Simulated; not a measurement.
# Sn5GeSe6: what a guessed cell relaxes into

Aim: relax a trial structure of Sn5GeSe6 and see where it ends.

Program: an electronic-structure code. Level of theory: DFT PBE, scalar-relativistic, plane waves, PAW. These are calculated values, not measurements.

## Step 1: Starting point

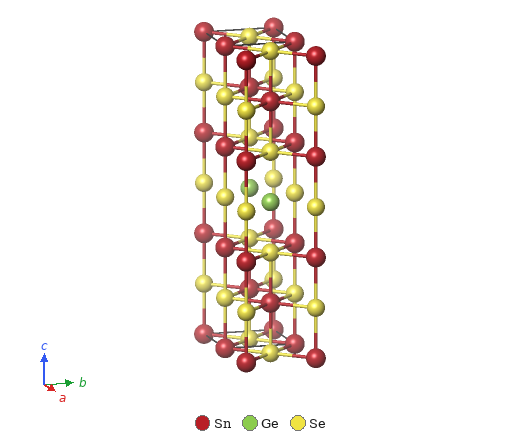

Start, viewed slightly off an axis; tin red, germanium green, selenium yellow. 2×1×1 cells are drawn. Atoms on the faces are drawn again on the opposite ones.

Coordinates:

```
Sn Ge Se
1.0
     4.26513    0.00000    0.00000
     0.00000    4.26513    0.00000
     0.00000    0.00000   18.09542
Sn Ge Se
5 1 6
Direct
  0.00000 0.00000 0.00000
  0.50000 0.50000 0.16667
  0.00000 0.00000 0.33333
  0.00000 0.00000 0.66667
  0.50000 0.50000 0.83333
  0.50000 0.50000 0.50000
  0.00000 0.00000 0.16667
  0.50000 0.50000 0.33333
  0.00000 0.00000 0.50000
  0.50000 0.50000 0.66667
  0.00000 0.00000 0.83333
  0.50000 0.50000 0.00000
```

The start is an ordering of an alloy on its end members' structure types: elements ordered on the sites of the SnSe type, Ge/Sn on Sn (P4/mmm, No. 123).

## Step 2: The guess as it stands, on a coarse mesh

File input.yaml:

```yaml
crystal:
  lattice:
    - [4.26513194, 0.0, 0.0]
    - [0.0, 4.26513194, 0.0]
    - [0.0, 0.0, 18.0954223]
  atoms:
    - { symbol: Sn, position: [0.0, 0.0, 0.0] }
    - { symbol: Sn, position: [0.5, 0.5, 0.16666667] }
    - { symbol: Sn, position: [0.0, 0.0, 0.33333333] }
    - { symbol: Sn, position: [0.0, 0.0, 0.66666667] }
    - { symbol: Sn, position: [0.5, 0.5, 0.83333333] }
    - { symbol: Ge, position: [0.5, 0.5, 0.5] }
    - { symbol: Se, position: [0.0, 0.0, 0.16666667] }
    - { symbol: Se, position: [0.5, 0.5, 0.33333333] }
    - { symbol: Se, position: [0.0, 0.0, 0.5] }
    - { symbol: Se, position: [0.5, 0.5, 0.66666667] }
    - { symbol: Se, position: [0.0, 0.0, 0.83333333] }
    - { symbol: Se, position: [0.5, 0.5, 0.0] }
basis:
  ecutwfc: 420
kpoints:
  mp_grid: { grid: [4, 4, 1] }
hamiltonian:
  xc: pbe
scf:
  occupations: { method: gaussian, width: 0.1 }
  lower_state_search: "off"
output:
  forces: true
  stress: true
  eigenvalues: true
```

On the command line:

```sh
> dft run input.yaml --threads 1 --pin off --max-ram 2560MiB --backend cpu --events-out ev --progress --plain --runs-dir out
```

What it wrote, shortened:

```text
[...]
SCF converged after 7 iterations
Free energy (F): -67235.219858 eV
[...]
E sigma→0 (E₀):  -67235.219249 eV
Entropy (-TS):   -0.001217 eV (-0.101 meV/atom)
Fermi energy:    8.765879 eV
[...]
--- Forces (eV/Å), atoms counted from 1 ---
  atom   1  Sn     0.00000000     0.00000000     0.00000000
  atom   2  Sn     0.00000000     0.00000000     0.03336698
  atom   3  Sn     0.00000000     0.00000000     0.14685155
  atom   4  Sn     0.00000000     0.00000000    -0.14685155
  atom   5  Sn     0.00000000     0.00000000    -0.03336698
  atom   6  Ge     0.00000000     0.00000000     0.00000000
  atom   7  Se     0.00000000     0.00000000    -0.04838839
  atom   8  Se     0.00000000     0.00000000     0.31944718
[...]
--- Stress (GPa, compression-positive) ---
        0.097742       0.000000       0.000000
        0.000000       0.097742       0.000000
        0.000000       0.000000      -2.629957
  P = ⅓ Tr σ = -0.8115 GPa (-8.115 kbar)
--- Band table (eV; the first three rows and the last of 6) ---
[...]
```

It took 20 s on 1 thread of Intel Xeon at 2.50GHz (Skylake/Cascade Lake), shared host; peak memory 0.71 GiB.

From the probe: pressure -0.8 GPa, largest force 0.32 eV/Å, gap on this mesh 0.32 eV. The relaxation goes to the converged mesh at once.

## Step 3: Relaxation on the finer mesh

Edit input.yaml of step 2 so:

```diff
@@ -21,3 +21,3 @@
 kpoints:
-  mp_grid: { grid: [4, 4, 1] }
+  mp_grid: { grid: [8, 8, 2] }
 hamiltonian:
@@ -25,4 +25,3 @@
 scf:
-  occupations: { method: gaussian, width: 0.1 }
-  lower_state_search: "off"
+  occupations: { method: gaussian, width: 0.02 }
 output:
@@ -31 +30,6 @@
   eigenvalues: true
+relax:
+  adjacent_minimum: "off"
+  f_tol: 0.01
+  max_steps: 80
+  cell: { stress_tol: 0.05 }
```

On the command line:

```sh
> dft run input.yaml --threads 1 --pin off --max-ram 2560MiB --backend cpu --events-out ev --progress --plain --runs-dir out
```

What it wrote:

```text
Warning: RAYON_NUM_THREADS=1 ignored (pool sized by the plan → 1); use --threads N
Engine: dft, x86_64-unknown-linux-gnu
Pseudopotentials: kind: paw
Pseudopotential: Sn, paw, valence charge 14, recommended cutoff 420 eV (normal), Sn.paw
Pseudopotential: Ge, paw, valence charge 14, recommended cutoff 420 eV (normal), Ge.paw
Pseudopotential: Se, paw, valence charge 16, recommended cutoff 420 eV (normal), Se.paw
Functional definition: PBE
  parameter kappa = 0.804
  parameter beta = 0.06672455060314922
  exchange = pbe_x(kappa = kappa, mu = beta*pi^2/3)
  correlation = pbe_c(beta = beta)
Crystal: 12 atoms, lattice volume = 329.180 Å³
Basis set: ecut = 420 eV, 6405 PW (Γ), exchange–correlation on 60×60×250 points (8 copies of the dense FFT grid, shifted against one another)
Bands: 108, of which v1, the nominal top of the filled ones, is band 90 counted from 1 (89 counted from 0)
Symmetry: 16 space group operations
Space group: P4/mmm (ITA 123), of the structure as read, at distance tolerance 6.9e-5 Å
k-points: 30 of 128
Non-local potential: Sn, projectors of the file, l = 0: 2, l = 1: 2, l = 2: 2, l = 3: 2
Non-local potential: Ge, projectors of the file, l = 0: 2, l = 1: 2, l = 2: 3, l = 3: 1
Non-local potential: Se, projectors of the file, l = 0: 2, l = 1: 2, l = 2: 3, l = 3: 1
PAW form: soft (Blöchl's): semilocal exchange-correlation on the pseudo side does not see the compensation charge
PAW one-centre angular grid: Sn, 590 points (default); XC on 64 Gauss nodes
PAW one-centre angular grid: Ge, 590 points (default); XC on 64 Gauss nodes
PAW one-centre angular grid: Se, 590 points (default); XC on 64 Gauss nodes
Initial density: superposition of atomic densities (neutral atoms: chi_scale 0, normalization atom), corrected by the library's trained network
Initial wavefunctions: pseudopotential atomic-orbital guess
Functional: x = pbe(κ = 0.804, μ = 0.2195149727645171), c = pbe(β = 0.06672455060314922)
SCF iter   1: F=—  HF=-67235.067527 eV  |F-HF|=—  |Δ(HF+E_count)|=         —  Δρ=1.12e-3  dr2=3.87e-2  ethr=1.77e-3  ⟨swp⟩=6.1  Hψ=11917  notcnv=0  defer=9
preconditioner: auto → Resta (q_TF=auto, 2.467 Å⁻¹)  ε∞=4.5  [insulator: Δε(μ)=0.274 eV  Ē_g=8.517 eV  σ=0.020 eV  W_gap=1.00  n_scr=86 (ndim 8)  ℏωp=15.9 eV  f_vac=0.017  D(μ)=0.00/eV (n_scr^D=0)  ε∞_Penn≈4.5]
SCF iter   2: F=—  HF=-67235.059295 eV  |F-HF|=—  |Δ(HF+E_count)|=   8.23e-3  Δρ=7.41e-4  dr2=6.99e-3  ethr=2.15e-5  ⟨swp⟩=3.2  Hψ=5909  notcnv=0  defer=347
SCF iter   3: F=—  HF=-67235.058428 eV  |F-HF|=—  |Δ(HF+E_count)|=   8.67e-4  Δρ=3.78e-4  dr2=1.71e-3  ethr=3.89e-6  ⟨swp⟩=2.0  Hψ=3456  notcnv=0  defer=347
SCF iter   4: F=—  HF=-67235.058221 eV  |F-HF|=—  |Δ(HF+E_count)|=   2.06e-4  Δρ=1.57e-4  dr2=2.26e-4  ethr=9.48e-7  ⟨swp⟩=2.0  Hψ=3633  notcnv=0  defer=347
SCF iter   5: F=—  HF=-67235.058187 eV  |F-HF|=—  |Δ(HF+E_count)|=   3.46e-5  Δρ=6.68e-5  dr2=2.26e-5  ethr=1.26e-7  ⟨swp⟩=2.0  Hψ=5416  notcnv=0  defer=347
SCF iter   6: F=—  HF=-67235.058014 eV  |F-HF|=—  |Δ(HF+E_count)|=   1.72e-4  Δρ=2.47e-5  dr2=2.78e-6  ethr=1.26e-8  ⟨swp⟩=2.0  Hψ=5774  notcnv=0  defer=351
SCF iter   7: F=—  HF=-67235.058014 eV  |F-HF|=—  |Δ(HF+E_count)|=   6.17e-7  Δρ=1.02e-5  dr2=3.88e-7  ethr=1.54e-9  ⟨swp⟩=2.0  Hψ=5584  notcnv=0  defer=351
SCF iter   8: F=-67235.058014 eV  HF=-67235.058014 eV  |F-HF|=1.15e-8  |Δ(HF+E_count)|=   4.03e-7  Δρ=3.32e-6  dr2=3.16e-8  ethr=5.56e-11  ⟨swp⟩=10.6  Hψ=17161  notcnv=0
SCF 1 converged in 8 iterations: F = -67235.058014 eV  dr2 = 3.16e-8
relax step   1: F+E_penalty+E_count = -67235.05801421 eV  Δ(F+E_penalty+E_count) = +0.000e0 eV  max|allowed force component| = 3.175e-1 eV/Å  Δτ_max = 0.0000 Å  P = -0.705 GPa  Ω = 329.180 Å³  (8 SCF iters, dr2 threshold 1.00e-7 eV, accepted)
[... 14 lines left out ...]
relax step   2: F+E_penalty+E_count = -67235.12325456 eV  Δ(F+E_penalty+E_count) = -6.524e-2 eV  max|allowed force component| = 1.058e-1 eV/Å  Δτ_max = 0.1471 Å  P = +0.455 GPa  Ω = 321.386 Å³  energy of the carried Pulay correction = +1.036e-3 eV  (7 SCF iters, dr2 threshold 1.20e-6 eV, accepted)
[... 11 lines left out ...]
relax step   3: F+E_penalty+E_count = -67235.13173804 eV  Δ(F+E_penalty+E_count) = -8.483e-3 eV  max|allowed force component| = 3.278e-2 eV/Å  Δτ_max = 0.0294 Å  P = -0.026 GPa  Ω = 324.397 Å³  energy of the carried Pulay correction = +6.331e-4 eV  (6 SCF iters, dr2 threshold 7.00e-7 eV, accepted)
[... 10 lines left out ...]
relax step   4: F+E_penalty+E_count = -67235.13245382 eV  Δ(F+E_penalty+E_count) = -7.158e-4 eV  max|allowed force component| = 6.861e-3 eV/Å  Δτ_max = 0.0093 Å  P = -0.016 GPa  Ω = 324.401 Å³  energy of the carried Pulay correction = +6.325e-4 eV  (6 SCF iters, dr2 threshold 6.72e-8 eV, accepted)
[... 11 lines left out ...]
relax step   5: F+E_penalty+E_count = -67235.13182419 eV  Δ(F+E_penalty+E_count) = +6.296e-4 eV  max|allowed force component| = 6.875e-3 eV/Å  Δτ_max = 0.0000 Å  P = -0.016 GPa  Ω = 324.401 Å³  stress off target by 2.45e-2 GPa  SCF on the basis re-selected at this cell (its energy is not comparable with the rows above)  (6 SCF iters)
basis re-selected at this cell: Δ(F+E_penalty+E_count) = +6.296e-4 eV, ΔP = +0.000 GPa vs the last step (what re-selecting the basis moved, of the pressure what is left beyond the Pulay correction that the steps carried, after the strain that the cell walked since its last selection, with what the two solves' SCF thresholds leave and, on support functions, any second-order correction that the steps lacked; it is no measure of the basis error at this ecutwfc). This SCF's stress stands 2.45e-2 GPa from its target on what of the cell is left free (relax.cell.stress_tol is 5.00e-2 GPa) and its largest allowed force component is 6.87e-3 eV/Å (relax.f_tol is 1.00e-2 eV/Å): within both
SCF converged after 6 iterations
Free energy (F): -67235.131824 eV
Harris-Foulkes:  -67235.131824 eV  (|F-HF|=4.37e-11)
Internal energy: -67235.131824 eV  (E = F + TS)
E sigma→0 (E₀):  -67235.131824 eV
Fermi energy:    9.010103 eV
--- Per-component energies (eV) ---
  E_band       = -2940.872405
  E_kinetic    = 1739.982501
  E_local      = -21517.233308  (includes V_loc(G=0)·N_el)
  E_nonlocal   = -3325.580035
  E_hartree    = 11015.533998
  E_xc         = -2615.984249
  E_vxc        = -1134.278994  (∫ρ·V_xc dr)
  E_paw        = -34144.776293  (= ΣΔE_a)
  E_vpaw       = -734.827449  (= ΣTr[D̂ρ^β])
  E_aug_tail   = -0.003259  (compensation charges beyond the density's cutoff)
  E_ewald      = -18387.071179
  E_smearing   = -0.000000  (= −TS)
  E_closure    = 0.000000  (closes the sum)
  Σ components = -67235.131824   (vs F -67235.131824, Δ=0.00e0)
--- Forces (eV/Å), atoms counted from 1 ---
  atom   1  Sn     0.00000000     0.00000000     0.00000000
  atom   2  Sn     0.00000000     0.00000000    -0.00581332
  atom   3  Sn     0.00000000     0.00000000     0.00639522
  atom   4  Sn     0.00000000     0.00000000    -0.00639522
  atom   5  Sn     0.00000000     0.00000000     0.00581332
  atom   6  Ge     0.00000000    -0.00000000     0.00000000
  atom   7  Se     0.00000000     0.00000000    -0.00687452
  atom   8  Se     0.00000000     0.00000000     0.00433856
  atom   9  Se     0.00000000     0.00000000     0.00000000
  atom  10  Se     0.00000000     0.00000000    -0.00433856
  atom  11  Se     0.00000000     0.00000000     0.00687452
  atom  12  Se     0.00000000     0.00000000     0.00000000
  max |Σ_I F_I| component: 2.56e-29 eV/Å
--- Stress (GPa, compression-positive) ---
       -0.024528       0.000000       0.000000
        0.000000      -0.024528       0.000000
        0.000000       0.000000       0.001924
  P = ⅓ Tr σ = -0.0157 GPa (-0.157 kbar)
--- Band table (eV; the first three rows and the last of 30) ---
  k-point 0: bands = ["-38.8674", "-38.8645", "-38.8645", "-38.8620", "-38.8615", "-38.8565", "-38.8554", "-38.8546", "-38.8546", "-38.8538", "-38.8391", "-38.8391", "-38.8375", "-38.8375", "-38.8358", "-38.8358", "-38.8343", "-38.8343", "-38.8339", "-38.8339", "-38.8339", "-38.8339", "-38.8333", "-38.8333", "-38.8331", "-38.8331", "-38.8331", "-38.8331", "-38.8327", "-38.8327", "-16.3901", "-16.3875", "-16.3750", "-16.3750", "-16.3744", "-12.8483", "-12.8461", "-12.8326", "-12.8326", "-12.8279", "-12.8279", "-12.8275", "-12.8275", "-12.8230", "-12.8229", "-12.7637", "-12.7592", "-12.7575", "-12.7574", "-12.7515", "-12.7515", "-12.7479", "-12.7451", "-12.7451", "-12.7418", "-12.7418", "-12.7373", "-12.7373", "-12.7371", "-12.7371", "-5.0385", "-4.8154", "-4.7394", "-4.2261", "-4.1245", "-3.7923", "1.4079", "2.3237", "2.5516", "2.7869", "2.9832", "3.3909", "3.6683", "5.2183", "5.2183", "5.4529", "5.5003", "5.5003", "5.5550", "5.5550", "5.5879", "6.1773", "6.1773", "6.3066", "6.3066", "6.6862", "6.7279", "6.7279", "7.8469", "8.0654", "10.2316", "10.5476", "11.9167", "12.3283", "12.3371", "12.3516", "12.3516", "12.4003", "12.5795", "13.0767", "13.1756", "13.1756", "13.2059", "13.2059", "13.4562", "13.5897", "13.6467", "13.6467"]
[... 3 lines left out ...]
--- Relaxed structure (4 steps of the walk, 4 accepted, 1 SCFs on fresh bases) ---
  F+E_penalty+E_count = -67235.13182419 eV   max|allowed force component| = 6.875e-3 eV/Å   (the final SCF, on the basis selected at the relaxed cell)
  cell:  # Å, volume = 324.4007 Å³
    - [4.245306567100203, 3.717734941111821e-36, 0.0]
    - [3.717734941111821e-36, 4.245306567100203, 0.0]
    - [0.0, 0.0, 17.999636068670313]
  atoms:
    - { symbol: Sn, position: [-6.81205234598773e-37, -5.486848636063618e-37, 6.391021431524542e-20] }
    - { symbol: Sn, position: [0.49999999999999994, 0.49999999999999994, 0.16852109195470788] }
    - { symbol: Sn, position: [6.076644671953589e-36, 1.3144091563077475e-36, 0.3375566223118121] }
    - { symbol: Sn, position: [8.920894714189328e-36, 9.285612823610386e-37, 0.6624433776881878] }
    - { symbol: Sn, position: [0.49999999999999994, 0.49999999999999994, 0.8314789080452919] }
    - { symbol: Ge, position: [0.49999999999999994, 0.49999999999999994, 0.49999999999999994] }
    - { symbol: Se, position: [-3.767988226172445e-36, 7.0807678296291904e-37, 0.1673889483711219] }
    - { symbol: Se, position: [0.49999999999999994, 0.49999999999999994, 0.3412954237356254] }
    - { symbol: Se, position: [1.9425603082388482e-36, -6.699513382753274e-37, 0.49999999999999994] }
    - { symbol: Se, position: [0.49999999999999994, 0.49999999999999994, 0.6587045762643745] }
    - { symbol: Se, position: [-3.6853065388981504e-36, -1.4416470861687453e-36, 0.832611051628878] }
    - { symbol: Se, position: [0.49999999999999994, 0.49999999999999994, 6.391021431524542e-20] }
```

Wall time 9.5 min (1 thread of Intel Xeon at 2.50GHz (Skylake/Cascade Lake), shared host); peak memory 1.1 GiB.

The steps of the relaxation:

```
step  E - E(step 1) (eV/cell)  largest force component (eV/Å)  pressure (GPa)  volume (Å³)
   1                   0.0000                          0.3175           -0.70       329.18
   2                  -0.0652                          0.1058            0.45       321.39
   3                  -0.0737                          0.0328           -0.03       324.40
   4                  -0.0744                          0.0069           -0.02       324.40
   5                  -0.0738                          0.0069           -0.02       324.40
```

Step 1 is the start. Step 5 repeats the geometry before it on a plane-wave basis chosen anew for that cell, so its energy need not be comparable with the rows above.

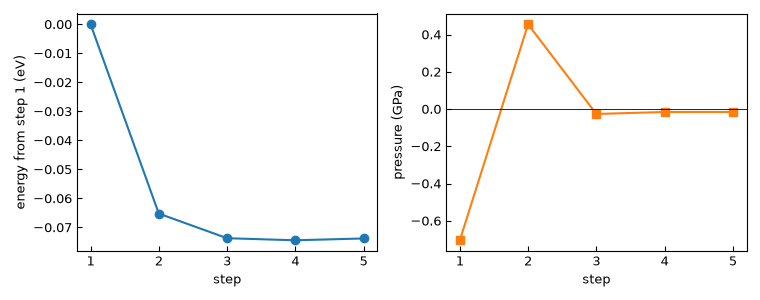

Energy and pressure along the relaxation.

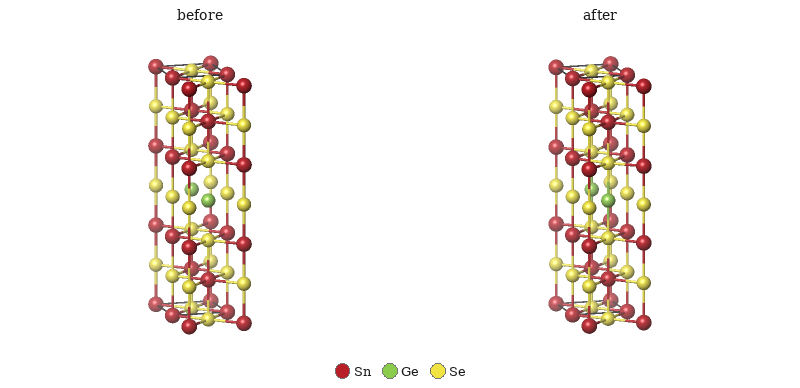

Before and after, at one scale.

|  | before | after | change |
| --- | --- | --- | --- |
| a (Å) | 4.265 | 4.245 | -0.5 % |
| b (Å) | 4.265 | 4.245 | -0.5 % |
| c (Å) | 18.095 | 18.000 | -0.5 % |
| volume (Å³/atom) | 27.43 | 27.03 | -1.5 % |
| shortest distance (Å) | 3.016 | 2.857 | -5.3 % |
| space group (0.01 Å) | P4/mmm | P4/mmm | same |

The run keeps the 16 symmetry operations of the start, so it could not have lowered the symmetry.

## Step 4: A further run, with the input changed

File input.yaml:

```yaml
crystal:
  lattice:
    - [4.2453065671, 0.0, 0.0]
    - [0.0, 4.2453065671, 0.0]
    - [0.0, 0.0, 17.9996360687]
  atoms:
    - { symbol: Sn, position: [0.0, 0.0, 0.0] }
    - { symbol: Sn, position: [0.5, 0.5, 0.168521092] }
    - { symbol: Sn, position: [0.0, 0.0, 0.3375566223] }
    - { symbol: Sn, position: [0.0, 0.0, 0.6624433777] }
    - { symbol: Sn, position: [0.5, 0.5, 0.831478908] }
    - { symbol: Ge, position: [0.5, 0.5, 0.5] }
    - { symbol: Se, position: [0.0, 0.0, 0.1673889484] }
    - { symbol: Se, position: [0.5, 0.5, 0.3412954237] }
    - { symbol: Se, position: [0.0, 0.0, 0.5] }
    - { symbol: Se, position: [0.5, 0.5, 0.6587045763] }
    - { symbol: Se, position: [0.0, 0.0, 0.8326110516] }
    - { symbol: Se, position: [0.5, 0.5, 0.0] }
basis:
  ecutwfc: 420
kpoints:
  mp_grid: { grid: [8, 8, 2] }
hamiltonian:
  xc: pbe
  pseudopotentials: { kind: nc }
scf:
  occupations: { method: gaussian, width: 0.02 }
  max_iter: 75
output:
  forces: true
  eigenvalues: true
  stress: true
magnetization:
  spin_polarized: true
  spin_orbit: true
```

On the command line:

```sh
> dft run input.yaml --threads 1 --pin off --max-ram 2560MiB --backend cpu --events-out ev --progress --plain --runs-dir out
```

What it wrote:

```text
Error: 2 input errors — fix all and re-run
  1. inconsistent input (magnetization.spin_orbit, magnetization.noncollinear): true requires noncollinear: true — spin–orbit coupling acts on 2-spinor wavefunctions; set both flags
  2. inconsistent input (magnetization.spin_orbit, hamiltonian.pseudopotentials.kind): true requires a fully-relativistic hamiltonian.pseudopotentials.kind (nc_fr or paw_fr), or kind: all_electron without datasets and paw, which then solves Dirac's equation on LAPW. paw_fr resolves this project's PAW files (source: dft) by j as it reads them
```

Run time: 0.06 s. Hardware: 1 thread of Intel Xeon at 2.50GHz (Skylake/Cascade Lake), shared host; peak memory 0.038 GiB.

## Step 5: Reading the log

The program refused the input before any cycle. It says: «2 input errors — fix all and re-run 1. inconsistent input (magnetization.spin_orbit, magnetization.noncollinear): true requires noncollinear: true — spin–orbit coupling acts on 2-spinor wavefunctions; set both flags»

The suspect setting: magnetization.spin_orbit is true. Spin-orbit coupling was asked of a set-up that can't carry it.

Remedy: delete magnetization.spin_orbit (the default then holds).

## Step 6: Outcome

| quantity | value |
| --- | --- |
| symmetry at the end (tolerance 0.02 Å) | space group P4/mmm (No. 123) |
| conventional cell | a = 4.245 Å, b = 4.245 Å, c = 18.000 Å, α = 90.00°, β = 90.00°, γ = 90.00° |
| volume | 27.03 Å³/atom |
| energy over the elements, grey Sn | -0.38 eV/atom |
| gap on the mesh | 0.27 eV |

In words: The space group P4/mmm (No. 123) is kept, and the volume per atom shrinks by 1.5 % from the first guess. It lies below the elements, which doesn't yet make it stable: competing phases were not computed in this session. No finished test with a distortion of lower symmetry is shown, so the end may be a saddle point.
